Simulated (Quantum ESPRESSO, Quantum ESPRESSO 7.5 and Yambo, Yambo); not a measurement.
**WS2 (multilayer of trigonal-prismatic sheets): Bethe-Salpeter spectra with Yambo**

Aim: the absorption spectrum of WS2 (multilayer of trigonal-prismatic sheets) with electron-hole interaction, and what each part of the kernel does.

Program: Quantum ESPRESSO 7.5 and Yambo 5.3.0. Level of theory: PBE and many-body steps on it, plane waves. Results are calculated unless marked as measured.

### 1. Starting point

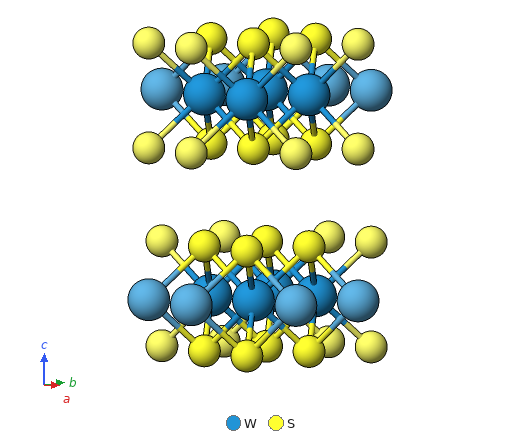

Start, viewed from the side, with the c axis up; tungsten blue, sulfur yellow. 2×2×1 cells are drawn. Some periodic images of atoms are drawn too.

The cell holds 6 atoms: 2 W and 4 S. Cell: a = 3.159 Å, b = 3.159 Å, c = 27.000 Å, α = 90.0°, β = 90.0°, γ = 120.0°. Vacuum lies along c.

Coordinates:

```cif
data_structure
_symmetry_space_group_name_H-M 'P 1'
_symmetry_Int_Tables_number 1
_cell_length_a 3.1588
_cell_length_b 3.1588
_cell_length_c 27.0000
_cell_angle_alpha 90.000
_cell_angle_beta 90.000
_cell_angle_gamma 120.000
_cell_volume 233.31
loop_
_atom_site_label
_atom_site_type_symbol
_atom_site_fract_x
_atom_site_fract_y
_atom_site_fract_z
_atom_site_occupancy
W1 W 0.33333 0.66667 0.38634 1
S2 S 0.66667 0.33333 0.44465 1
S3 S 0.66667 0.33333 0.32798 1
W4 W 0.66667 0.33333 0.61366 1
S5 S 0.33333 0.66667 0.67202 1
S6 S 0.33333 0.66667 0.55535 1
```

The structure was relaxed with PBE-D3(BJ). The runs that relaxed it are not among those shown. Spin-orbit coupling is left out unless a step names it.

### 2. Empty states on the mesh, 9×9×1 mesh, 135 bands

This step: Quantum ESPRESSO 7.5; DFT, PBE, plane waves, norm-conserving pseudopotentials.

The sums over transitions need many empty states on a uniform mesh; this step solves for them.

pw.in

```
&control
  calculation = 'nscf'
  prefix = 'x'
  outdir = 'o'
  pseudo_dir = 'pseudo'
/
&system
  ibrav = 0
  nat = 6
  ntyp = 2
  ecutwfc = 62.0
  nbnd = 135
  force_symmorphic = .true.
/
&electrons
  conv_thr = 1e-9
  electron_maxstep = 80
  diago_full_acc = .true.
  diago_thr_init = 5e-6
/
ATOMIC_SPECIES
  W 183.84 W.upf
  S 32.06 S.upf
CELL_PARAMETERS angstrom
  3.1588110141 -0.0000000000 0.0000000000
  -1.5794055070 2.7356105839 0.0000000000
  0.0000000000 0.0000000000 27.0000000000
ATOMIC_POSITIONS crystal
  W 0.3333333333 0.6666666667 0.3863408699
  S 0.6666666667 0.3333333333 0.4446478369
  S 0.6666666667 0.3333333333 0.3279764369
  W 0.6666666667 0.3333333333 0.6136591301
  S 0.3333333333 0.6666666667 0.6720235631
  S 0.3333333333 0.6666666667 0.5553521631
K_POINTS automatic
  9 9 1 0 0 0
```

Launch:

```bash
$ OMP_NUM_THREADS=1 mpirun -n 8 pw.x -nk 4 -in pw.in > pw.out
```

What it wrote:

```text
Program PWSCF v.7.5 starts

     This program is part of the open-source Quantum ESPRESSO suite
     for quantum simulation of materials; please cite
         "P. Giannozzi et al., J. Phys.:Condens. Matter 21 395502 (2009);
         "P. Giannozzi et al., J. Phys.:Condens. Matter 29 465901 (2017);
         "P. Giannozzi et al., J. Chem. Phys. 152 154105 (2020);
     in publications or presentations arising from this work. More details at

     Atomic positions and unit cell read from directory:
     o/x.save/

     Message from routine setup:
[...]
21.4466  21.8656  22.1385  22.3715  22.7293  23.0651  23.2623  23.5720
     [... 5 further rows ...]
    32.3431  32.7738  32.7948  32.8480  33.0185  33.2379  33.2523  33.3044
    33.4343  33.5787  33.7534  33.8942  33.9602  34.2312  34.3196

          k = 0.0000 0.3849 0.0000 ( 12989 PWs)   bands (ev):

     [... further k-points ...]

     highest occupied, lowest unoccupied level (ev):     2.3605    3.8521

     XML data file, pseudopotentials, collected wavefunctions

=------------------------------------------------------------------------------=
   JOB DONE.
=------------------------------------------------------------------------------=
```

Elapsed: 41 s, on 8 MPI ranks of Arm Neoverse V1, shared host; peak memory 1.1 GiB.

Numbers from this step:

- gap: 1.492 eV
- k of the valence top: 0, 0, 0
- k of the conduction bottom: 0.1111, 0.2222, 0
- least direct gap: 1.874 eV
- k points computed: 12
- lowest point of the top converged band, above the valence top: 30.84 eV

On this mesh the gap is 1.492 eV.

The density comes from a self-consistent run that is not shown.

### 3. Conversion and set-up

This step: Yambo 5.3.0; conversion and set-up on PBE, plane waves, norm-conserving pseudopotentials.

The states are converted to the many-body program's format and the q mesh is built.

Launch:

```bash
$ (cd o/x.save; p2y > p2y.log; mv SAVE ../..); yambo > setup.log
```

What it wrote:

```text
 Yambo, version 5.3.0

 [02] CORE Variables Setup
 =========================

  [02.01] Unit cells
  ==================

  Cell kind             :  HCP
  Atoms in the cell     :  W  S
  number of W  atoms    :  2
  number of S  atoms    :   4

  List of atomic masses
  Mass of W     :  183.8400
  Mass of S     :  32.06000

  List of atomic coordinates    : [cc]
  W1       : -0.23547E-09   3.4464       19.712      order 1
  W2       :   2.98464   1.72318  31.31049  order 4
  S1       :   2.98464   1.72318  22.68709  order 2
  S2       :   2.98464   1.72318  16.73421  order 3
[...]
K/Q-points units:
 rlu = crystal or reduced units; cc = cartesian coordinates; iku = interal k-units

 Q [ 1]         [rlu]:  0.000000  0.000000  0.000000
 Q [ 2]         [rlu]: -0.30989E-18  0.11111       0.0000
 Q [ 3]         [rlu]: -0.61978E-18  0.22222       0.0000
[...]
Q [ 8]         [rlu]:  0.111111  0.333333  0.000000
 Q [ 9]         [rlu]:  0.111111  0.444444  0.000000
 Q [10]         [rlu]:  0.222222  0.222222  0.000000
 Q [11]         [rlu]:  0.222222  0.333333  0.000000
 Q [12]         [rlu]:  0.333333  0.333333  0.000000

  [03.01] X indexes
  =================

   [03.01.01] Sigma indexes
   ========================

 [06] Game Over & Game summary
```

### 4. Screening and self-energy, 9×9×1 mesh, 135 bands, screening to 108.8 eV

Now the one-shot GW correction: screening in the RPA, then the self-energy of the levels asked for.

This step: G0W0 on PBE, plane waves, norm-conserving pseudopotentials.

gw1.in

```
HF_and_locXC
gw0
dyson
ppa
em1d
rim_cut
rim_w
RandQpts= 3000000
RandGvec= 100 RL
CUTGeo= "slab z"
RandGvecW= 9 RL
EXXRLvcs= 62 Ry
VXCRLvcs= 248 Ry
Chimod= "HARTREE"
% BndsRnXp
 1 | 135 |
%
NGsBlkXp= 8 Ry
% LongDrXp
 1 | 1 | 0 |
%
% GbndRnge
 1 | 135 |
%
DysSolver= "n"
ExtendOut
PPAPntXp= 27.21138 eV
% QPkrange
 1 | 1 | 25 | 28 |
 7 | 7 | 25 | 28 |
 12 | 12 | 25 | 28 |
%
```

Launch:

```bash
$ OMP_NUM_THREADS=2 mpirun -n 4 yambo -F gw1.in -J gw1 -C gw1 > gw1.log
```

What it wrote:

```text
 Yambo, version 5.3.0

 [02] CORE Variables Setup
 =========================

  [... cell, symmetries and grids as in the set-up ...]

  [02.05] Energies & Occupations
  ==============================

  [X] === General ===
  [X] Electronic Temperature                        :  0.000000  0.000000 [eV K]
  [X] Bosonic    Temperature                        :  0.000000  0.000000 [eV K]
  [X] Finite Temperature mode                       : no
  [X] El. density                                   :  0.22288E+24 [cm-3]
[...]
QP @ state[ 2 ] b range                          :  25  28
  QP @ state[ 3 ] K range                          :  12  12
  QP @ state[ 3 ] b range                          :  25  28
  GF energies kind                                 : Perdew, Burke & Ernzerhof(X)+Perdew, Burke & Ernzerhof(C)
  GF WF`s kind                                     : Perdew, Burke & Ernzerhof(X)+Perdew, Burke & Ernzerhof(C)
  Xs energies kind                                 : Perdew, Burke & Ernzerhof(X)+Perdew, Burke & Ernzerhof(C)
  Xs WF`s kind                                     : Perdew, Burke & Ernzerhof(X)+Perdew, Burke & Ernzerhof(C)

 [14] Game Over & Game summary
```

This step gave:

* G0W0 gap on the points computed: 2.136 eV
* starting gap on the mesh: 1.492 eV
* k of the valence top: 0, 0, 0
* k of the conduction bottom: 0.1111, 0.2222, 0
* least direct G0W0 gap on the computed points: 2.705 eV

The gap on the mesh goes from 1.49 eV to 2.14 eV, a correction of +0.64 eV.

The gap opens by 0.644 eV; the next steps shift the empty bands rigidly by 0.831 eV, the correction at the start's least direct gap.

### 5. Excitons

Light makes an electron and a hole together. The Bethe-Salpeter equation adds their screened attraction and their exchange, in a window of bands around the gap.

This step: Bethe-Salpeter equation on PBE with a scissors shift, plane waves, norm-conserving pseudopotentials.

bse2.in

```
optics
bss
bse
em1s
dipoles
rim_cut
rim_w
RandQpts= 3000000
RandGvec= 100 RL
CUTGeo= "slab z"
RandGvecW= 9 RL
Chimod= "HARTREE"
BSKmod= "SEX"
BSEmod= "resonant"
BSSmod= "d"
BSENGexx= 30 Ry
BSENGBlk= 6 Ry
% BSEQptR
 1 | 1 |
%
% BSEBands
 19 | 34 |
%
% BEnRange
 0 | 8 | eV
%
% BDmRange
 0.1 | 0.1 | eV
%
BEnSteps= 161
% BLongDir
 1 | 0 | 0 |
%
% BndsRnXs
 1 | 76 |
%
NGsBlkXs= 6 Ry
% LongDrXs
 1 | 1 | 0 |
%
% KfnQP_E
 0.831 | 1.0 | 1.0 |
%
WRbsWF
```

Launch:

```bash
$ OMP_NUM_THREADS=2 mpirun -n 4 yambo -F bse2.in -J bse2 -C bse2 > bse2.log
```

What it wrote:

```text
 Yambo, version 5.3.0

 [02] CORE Variables Setup
 =========================

  [... cell, symmetries and grids as in the set-up ...]

  [02.05] Energies & Occupations
  ==============================

  [X] === General ===
  [X] Electronic Temperature                        :  0.000000  0.000000 [eV K]
  [X] Bosonic    Temperature                        :  0.000000  0.000000 [eV K]
  [X] Finite Temperature mode                       : no
  [X] El. density                                   :  0.22288E+24 [cm-3]
  [X] Fermi Level                                   :  2.360527 [eV]

  [X] === Gaps and Widths ===
  [X] Conduction Band Min                           :  1.491594 [eV]
  [X] Valence Band Max                              :  0.000000 [eV]
  [X] Filled Bands                                  :  26
  [X] Empty Bands                                   :   27  135
  [X] Direct Gap                                    :  1.874238 [eV]
  [X] Direct Gap localized at k                     :  12
  [X] Indirect Gap                                  :  1.491594 [eV]
  [X] Indirect Gap between kpts                     :   1   7
  [X] Last valence band width                       :  1.549294 [eV]
  [X] 1st conduction band width                     :  1.036609 [eV]

 [03] Transferred momenta grid and indexing
 ==========================================

 [BZ sampling] Q-grid is User defined and/or read from the database

 IBZ Q-points                                      :  12
 BZ  Q-points                                      :   81

 K/Q-points units:
 rlu = crystal or reduced units; cc = cartesian coordinates; iku = interal k-units

 Q [ 1]         [rlu]:  0.000000  0.000000  0.000000
 Q [ 2]         [rlu]: -0.30989E-18  0.11111       0.0000
 Q [ 3]         [rlu]: -0.61978E-18  0.22222       0.0000
 Q [ 4]         [rlu]: -0.92967E-18  0.33333       0.0000
 Q [ 5]         [rlu]: -0.12396E-17  0.44444       0.0000
 Q [ 6]         [rlu]:  0.111111  0.111111  0.000000
 Q [ 7]         [rlu]:  0.111111  0.222222  0.000000
 Q [ 8]         [rlu]:  0.111111  0.333333  0.000000
 Q [ 9]         [rlu]:  0.111111  0.444444  0.000000
 Q [10]         [rlu]:  0.222222  0.222222  0.000000
 Q [11]         [rlu]:  0.222222  0.333333  0.000000
 Q [12]         [rlu]:  0.333333  0.333333  0.000000

  [03.01] X + BSE indexes
  =======================

   [03.01.01] Sigma indexes
   ========================

 [04] Coloumb potential Random Integration (RIM)
 ===============================================

 Performing RIM of v_slab

  [04.01] RIM initialization
  ==========================

  * Diagonal components only detected *

  8 x (sBL volume)        :  0.015560 [a.u.]
  sBZ random points       :  3000000
  Points outside the sBZ  :  24000829
  RL volume               :  0.157544 [a.u.]
  Integrated volume       :  0.157538 [a.u.]

  [04.02] RIM integrals
  =====================

  Gamma point sphere radius             :  0.031710 [a.u.]
  Points outside the sphere             :  2398884
  [Int_sBZ(q=0) 1/q^2]*(Vol_sBZ)^(-1/3) =:  7.637370
                                 should be <:  7.795600

  Summary of Coulomb integrals for non-metallic bands |Q|[au] RIM/Bare

  Q [1] 0.100000E-4 0.979703 * Q [2] 0.135047 1.092704
  Q [6] 0.233908 1.044800 * Q [3] 0.270094 1.034615
  Q [7] 0.357300 1.020239 * Q [4] 0.405140 1.015706
  Q [10] 0.467816 1.011773 * Q [8] 0.486918 1.010842
  Q [5] 0.540187 1.008769 * Q [11] 0.588655 1.007390
  Q [9] 0.618862 1.006667 * Q [12] 0.701724 1.005184
  Non-periodic chartesian directions : none
  Optical renormalization            :  51.02261 [au]
  Polarizability dimension           : length

 [05] Coloumb potential CutOffslab
 =================================

 Cut directionsZ
 Slab Cutoff:Z
 Symmetry test passed : yes

 [WARNING] [Xs] User bands 1-76 break level degeneracy

 [06] External/Internal QP corrections
 =====================================

 [QP_apply] Action to be applied: USER defined scissor

  [06.01]  QP corrections report
  ==============================

[...]
[WR./bse2//ndb.em1s]------------------------------------------------------------
  Brillouin Zone Q/K grids (IBZ/BZ)                :   12   81   12   81
  RL vectors                                       :  16585 [WF]
  Coulomb cutoff potential                         : slab z
  Electronic Temperature                           :  0.000000 [K]
  Bosonic    Temperature                           :  0.000000 [K]
  Static diel. fun.  energies                      : Perdew, Burke & Ernzerhof(X)+Perdew, Burke & Ernzerhof(C)
  wavefunctions                                    : Perdew, Burke & Ernzerhof(X)+Perdew, Burke & Ernzerhof(C)
  Global Gauge                                     : length
  X matrix size                                    :   417
  X band range                                     :    1   76
  X e/h energy range                               : -1.000000 -1.000000 [eV]
  X Time ordering                                  : T
  X Hxc Kernel                                     : HARTREE
  X Drude frequency                                :  0.000000  0.000000
  X poles                                          :  100.0000 [o/o]
  RL vectors in the sum                            :  16585
  [r,Vnl] included                                 : yes
  Field direction                                  :  0.707107E-5  0.707107E-5   0.00000
  BZ energy Double Grid                            : no
  BZ energy DbGd points                            : 0
  BZ Q point size factor                           : -1.000000
  X Optical Averaged directions                    : none

 [09] Bethe Salpeter Equation driver
 ===================================

 [WARNING] Coulomb cutoff at q=0. Default/Suggested Lkind= bar

  [09.01] Bethe Salpeter Equation @q1
  ===================================

   [09.01.01] Transition pre-analysis @q1
   ======================================

   [09.01.02] Transition Groups build-up @q1
   =========================================

   [BSK] Transition groups (total):  24
   [BSK] Size (resonant):   5184
   [BSK]         (total):   5184
   [BSK] N. of matrices :  1

   [09.01.03] Loading Dipoles @q1
   ==============================

   [09.01.04] Independent Particles properties @q1
   ===============================================

   Optical renormalization       :  51.02261 [a.u.]
   Polarizability dimension      : length

   ==========================================================

   [BSE] Exchange components :   4373
   [BSE] Correlation components :   417  2335

    [09.01.05.01] RIM-W interpolation
    =================================

    [WARNING] RIM-W works only for 2D semiconductors with slab cutoff
    Found compatible q grid: 2D
    q_min[ 1 ]:  0.11111      0.89025E-12   0.0000     [rlu]
     0.111111  0.055556  0.000000 [iku]
    q_min[ 2 ]:  0.46900E-11  0.11111       0.0000     [rlu]
     0.46900E-11  0.11111       0.0000     [iku]
    G-vectors :   9
    G-vectors loaded:   69
    Number of interpolated frequencies:  1

    Evaluating coefficients q = 0

    [09.01.05.02] RIM-W integrals
    =============================

    8 x (sBL volume)        :  0.015560 [a.u.]
    sBZ random points       :  3000000
    Points outside the sBZ  :  24000829
    RL volume               :  0.157544 [a.u.]
    Integrated volume       :  0.157538 [a.u.]

    [09.01.05.03] RIM integrals
    ===========================

    Comparison between head Wc = W - v averages: < Wc > [au] RIM-W/RIM

     < -Wc [Q = 1] > 0.292341E-1 0.697184E-4 * < -Wc [Q = 2] > 0.003625 0.003499
     < -Wc [Q = 3] > 0.672226E-3 0.662200E-3 * < -Wc [Q = 4] > 0.248906E-3 0.247266E-3
     < -Wc [Q = 5] > 0.119875E-3 0.119390E-3 * < -Wc [Q = 6] > 0.955665E-3 0.937034E-3
     < -Wc [Q = 7] > 0.339424E-3 0.336774E-3 * < -Wc [Q = 8] > 0.156971E-3 0.156329E-3
     < -Wc [Q = 9] > 0.835814E-4 0.833359E-4 * < -Wc [Q = 10] > 0.174027E-3 0.173317E-3
     < -Wc [Q = 11] > 0.959969E-4 0.957483E-4 * < -Wc [Q = 12] > 0.592544E-4 0.591341E-4

    Comparison between head Wc = W - v averages: < Wc > [au] RIM-W/RIM

     < -Wc [G = 1,G`=0] > 0.292341E-1 0.697184E-4 * < -Wc [G = 2,G`=0] >-0.002019 0.000000
     < -Wc [G = 3,G`=0] >-0.002019 0.000000 * < -Wc [G = 4,G`=0] >-0.118208E-3  0.00000
     < -Wc [G = 5,G`=0] >-0.118211E-3  0.00000 * < -Wc [G = 6,G`=0] > 0.190930E-3  0.00000
     < -Wc [G = 7,G`=0] > 0.190935E-3  0.00000 * < -Wc [G = 8,G`=0] > 0.227171E-5  0.00000
     < -Wc [G = 9,G`=0] > 0.227140E-5  0.00000

    [09.01.05.04] Screened interaction header I/O
    =============================================

    [09.01.05.05] Main kernel loop
    ==============================

    [09.01.05.06] Wave-Function Phases
    ==================================

    [BSE] WF phases found       :  84.02778 [o/o]

   [09.01.06] BSE solver(s) @q1
   ============================

   [09.01.07] Diago Solver @q1
   ===========================

 [12] Game Over & Game summary
```

Numbers from this step:

- transitions in the window: 5184
- direct gap of the transition levels: 2.705 eV
- lowest state: 2.275 eV
- first strong exciton (over a fiftieth of the strongest listed): 2.275 eV
- binding of the lowest state below the direct gap: 0.4300 eV

The lowest state lies at 2.275 eV, 0.430 eV under the direct gap.

Lines within 3 meV are set at the lowest of them, and the highest group, which the list may cut short, is left out; lines within 3 meV are set at the lowest of them, and the highest group, which the list may cut short, is left out. Lines of the exciton spectrum (strongest = 100):

| position (eV) | lines merged | strength, relative |
| --- | --- | --- |
| 2.275 | 4 | 100 |
| 2.397 | 4 | 37 |
| 2.844 | 2 | 0.0 |
| 2.883 | 2 | 58 |
| 2.902 | 3 | 1.1 |
| 2.907 | 1 | 0.2 |
| 2.914 | 1 | 0.3 |
| 2.918 | 4 | 51 |

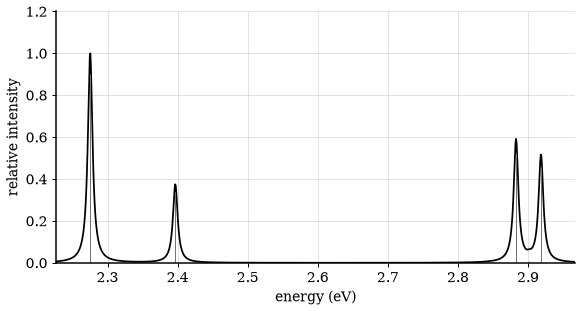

The exciton spectrum, broadened with Lorentzians of width 0.0080 eV; bars mark the lines.

The Im polarisability of the sheet has structure finer than the step of the table below, so its rows give means over 0.5 eV, whole bins alone (the curve runs from 0 to 8 eV). Peaks (eV: height): BSE 2.30: 18.8, 3.15: 64.2, 4.20: 36.8, 4.75: 33.3; no electron-hole interaction 2.75: 15.6, 3.65: 55.4, 4.05: 39.0, 4.70: 30.5, 5.30: 32.1.

Sheet polarisability (bohr); field along x; broadening 0.1 eV; transition window only. Limits: finite bands, cutoff and mesh; no spin-orbit coupling; exciton not shown settled in the k mesh. The Im polarisability of the sheet by photon energy; means over each step:

| photon energy (eV) | BSE | no electron-hole interaction |
| --- | --- | --- |
| 0.5 | 0.378 | 0.251 |
| 1.0 | 0.574 | 0.347 |
| 1.5 | 1.05 | 0.525 |
| 2.0 | 5.19 | 0.984 |
| 2.5 | 12.0 | 5.92 |
| 3.0 | 43.6 | 9.05 |
| 3.5 | 36.9 | 35.3 |
| 4.0 | 28.8 | 34.9 |
| 4.5 | 29.1 | 24.6 |
| 5.0 | 24.6 | 26.3 |
| 5.5 | 18.5 | 26.4 |
| 6.0 | 14.6 | 22.7 |
| 6.5 | 10.0 | 18.7 |
| 7.0 | 7.95 | 12.8 |
| 7.5 | 6.79 | 10.1 |

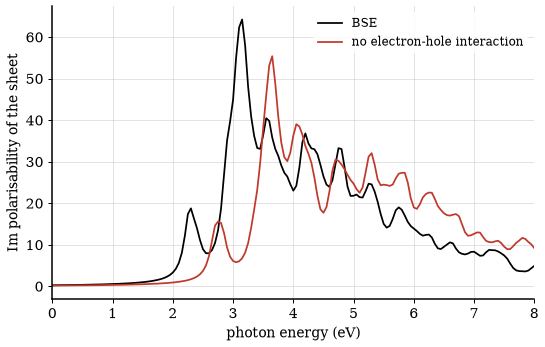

Im polarisability of the sheet against photon energy.

(Continued in part 2 of 3.)

[Paths, hosts, dates, memory and timing lines, banners, echoed tables and standing remarks are left out of the program output.]

[Logs are printed without paths, hosts, clocks, repeated set-up lines and the standing remarks that a program may print on its own settings, such as how far it seeks lower states.]

[Runs of the session that timed out or met a known fault of the program may be left out.]

[Hosts, paths, dates, database ids (printed as entryN), source tags and the programs' standing remarks are cut or masked in the printed files.]
